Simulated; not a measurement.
# RuAl/GaN/RuAl: predicting the current at a higher bias

**Method.** Plane waves with PAW datasets, PBE. The lower electrode is RuAl (B2 001), the upper RuAl (B2 001) and the barrier 3 atomic planes of GaN (rock salt 001), 9.4 Å between the electrodes' last planes; the interfaces come from a short slab relaxed first (with D3(BJ) where the barrier is layered). Density and potential are solved under bias with the ions held; a positive bias raises the lower lead's Fermi level. The zero-bias conductance is G₀ = 8.57e13 S/m². The mesh check is the change of the current on every other mesh point.

The runs shown:

```tsv
V (V)	J (ampere/m²)	J / G₀V	mesh check (%)	lead misfit (meV)
−0.50	−3.34e13	0.7783	6	97
+0.50	3.23e13	0.7542	7	97
```

**Question.** Write J = G₀V (1 + aV + bV²), the first terms of a series in the bias, fix a and b from the two rows, and predict J at +0.8 V.

A: The odd part gives a = (0.7542 − 0.7783) / (2 × 0.5) = −0.024 V⁻¹, and the even part b = ((0.7542 + 0.7783) / 2 − 1) / 0.5² = −0.935 V⁻². At 0.8 V the bracket is 1 + (−0.019) + (−0.598) = 0.382, so J = 2.62e13 ampere/m².

**The withheld run.** The run gave 4.16e13 ampere/m² (J / G₀V = 0.606), with a mesh check of 10 %. The prediction is 0.631 times that, too low by 37 %. A simple tunnel barrier gives b > 0; here it is negative. Whether higher terms of the series or mesh errors of the fitted rows make the miss wasn't traced.

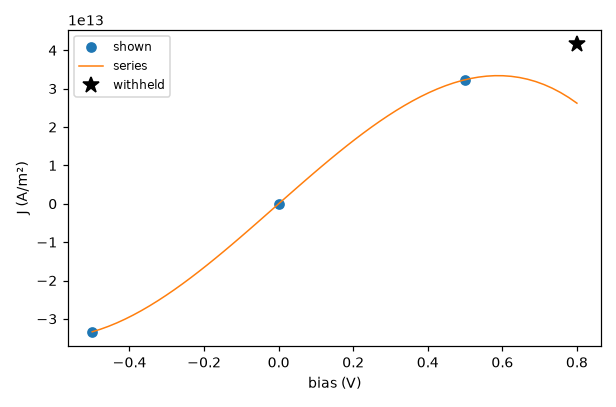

Series and withheld point.

**Limits.** The interfaces are ideal, one cell wide, strained to a common net and relaxed from one registry with their symmetry kept. No spin-orbit coupling, phonons, disorder or image charges enter. The rows shown are chosen by tests on error estimates (under 100 to 120 %), lead steps (under 150 meV, though the program warns over 25), intact interfaces and, for fits, a steady trend in the rows shown; the data set holds 87 series of this kind, and not all pass.

Measured cost of the runs behind these results (PBE, cutoff 420 eV), all on 8 threads of Arm Neoverse V1, shared host:

| run | formula | atoms | k-mesh | wall time |
| --- | --- | --- | --- | --- |
| cell relaxation | AlRu | 2 | 12×12×11 | 2.1 s |
| relaxation of atoms | AlGaRuN | 16 | 8×8×1 | 62 s |
| SCF and current under bias | Al16Ga3Ru14N3 | 36 | 10×10×1 | 39 min |

[Logs are printed without paths, hosts, clocks, repeated set-up lines and the standing remarks that a program may print on its own settings, such as how far it seeks lower states.]
